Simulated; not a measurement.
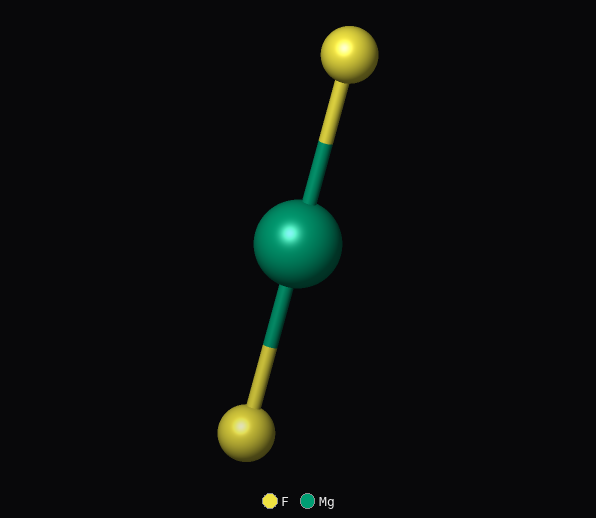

The structure as it stands in the input.

Input file:

```yaml
crystal:
  periodic: [false, false, false]
  atoms:
    - {symbol: F, position_ang: [-1.414782, 0.734806, -0.700835]}
    - {symbol: Mg, position_ang: [-0.003626, -0.021565, -0.004411]}
    - {symbol: F, position_ang: [1.407507, -0.778041, 0.691946]}
basis:
  gaussian: {orbitals: "6-31G*"}
hamiltonian: {xc: {name: BLYP}}
md: {timestep: 1 fs, n_steps: 30, ensemble: nvt_nose_hoover, temperature: 700, initial_velocities: maxwell_boltzmann, seed: 370}
```

Command:

```sh
dft run in.yaml --threads 2 --pin off --events-out ev --progress --plain --max-ram 32768MiB --backend cpu
```

What the program printed (its end):

```
mean field -10880.69533126 eV, -399.8581782237 hartree, gradient 1.5e-5 eV, S^2 0.000000; 1 other end points of the search recorded, 0 dependent functions left out
the calculation of the forces begins
reference -10880.69562700 eV, -399.8581890920 hartree; 15, 15 occupied and 34, 34 virtual orbitals, 462 factors
md step    30: t =    30.00 fs  T =   305.7 K  F+E_penalty+E_count = -10880.69533126 eV  E_kin = 0.039513 eV  conserved = -10880.65646897 eV  (25 SCF iters)
Total energy: -10880.69562700 eV, -399.8581890920 hartree
Atom 0 at    -1.427729     0.640996    -0.755011 Å, force    -0.004543     0.151121     0.068281 eV/Å
Atom 1 at     0.020324     0.124996     0.083011 Å, force     0.416403    -0.608954     0.022530 eV/Å
Atom 2 at     1.389815    -0.871728     0.634280 Å, force    -0.411860     0.457833    -0.090811 eV/Å
Dipole moment:     0.048487     0.288074     0.172890 e Å
```

Self-consistency was reached.

The calculation behind this (3 atoms in its input) took 27 s of wall time on 2 threads (processor not recorded). The program was a development build.
